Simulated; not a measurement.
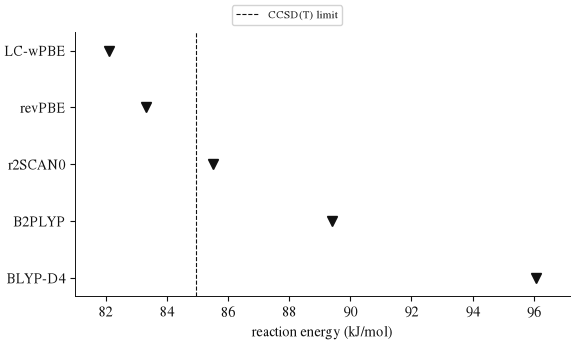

Electronic reaction energy of GeH₂O₂ ([OH][Ge][OH]) [singlet] + H₂ ([H][H]) → GeH₂O ([OH][GeH]) [singlet] + H₂O (O) (SMILES in brackets) at several levels (functionals in def2-TZVPP unless a basis is named), isolated molecules at PBE0-D4 triple-zeta geometries, minima by their frequencies, no zero-point or thermal terms. The line is frozen-core CCSD(T) at the basis limit (MP2 extrapolated from triple and quadruple zeta, plus CCSD(T) less MP2 in a smaller set). B2PLYP holds a correlation term that converges slowly with the basis, so part of the distance to the limit is basis error. No dispersion term is added to LC-wPBE, revPBE, r2SCAN0 and B2PLYP.

**What do zero-point energy and temperature add?**

Zero-point change 13.1 kJ/mol; at 298.15 K and 1 bar the CCSD(T) limit plus thermal terms gives an enthalpy of reaction of 96.2 and a free energy of 86.8 kJ/mol (harmonic PBE0-D4 modes, ideal gas).

**Which level comes closest to the line (CCSD(T) limit), and which misses most?**

Closest r2SCAN0 (85.5 kJ/mol), against 84.9 kJ/mol; farthest BLYP-D4 (96.1 kJ/mol).

Known limits of this run: no scalar relativity up to krypton; outer-core shells are correlated without core-valence functions, which makes the correlated values less sure.
